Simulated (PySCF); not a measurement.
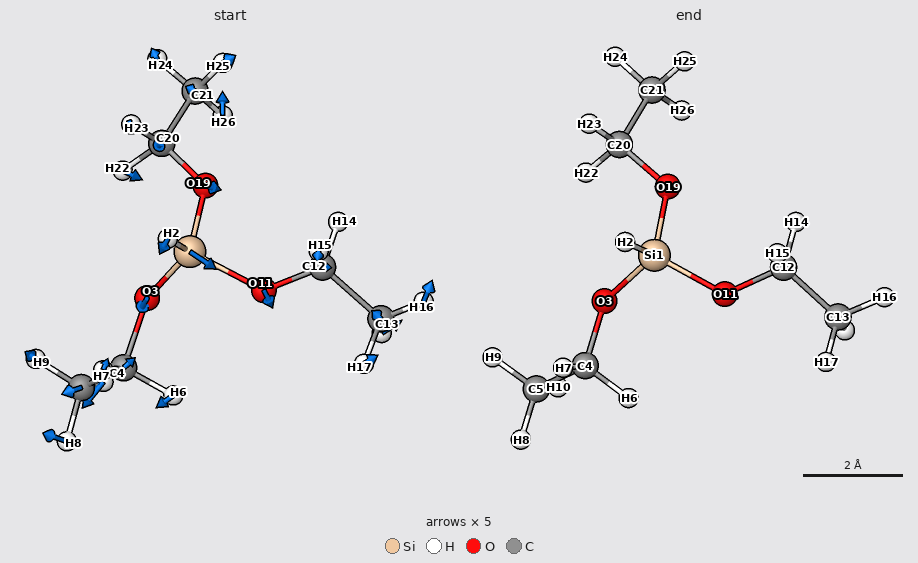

The structure of C$_{6}$H$_{16}$O$_{3}$Si before (left) and after (right) a relaxation, at one scale. The blue arrows give the displacements, 5 times their true length.

Style: ball-and-stick. Shown at a tilt.

The start comes from GFN2-xTB. Its atoms were then displaced at random by about 0.03 Å.

Theory: PySCF, PBE0-D3(BJ)/def2-SVP geometry optimisation, gas phase. 

Question: What changed between the two?

Answer: Over 7 geometry steps the energy falls by 1.815 eV. An H atom moves most after the best rigid fit: 0.15 Å. Largest moves by element: H 0.15 Å, Si 0.14 Å, O 0.12 Å, C 0.11 Å. Some distances before and after: O–Si 1.530 → 1.647 Å, C–O 1.515 → 1.409 Å, C–H 1.201 → 1.105 Å, C–H 1.010 → 1.100 Å. Bond angles that change, for instance: O–C–H 100.7° → 109.7°, Si–O–C 133.5° → 125.7°, H–C–H 116.1° → 108.6°.

The PBE0-D3(BJ)/def2-SVP geometry optimisation behind this (26 atoms in its input) took 67 s of wall time on 2 threads of AMD EPYC 9R45, with a peak memory of 1.4 GiB. The host was shared with other jobs, which can slow a run.
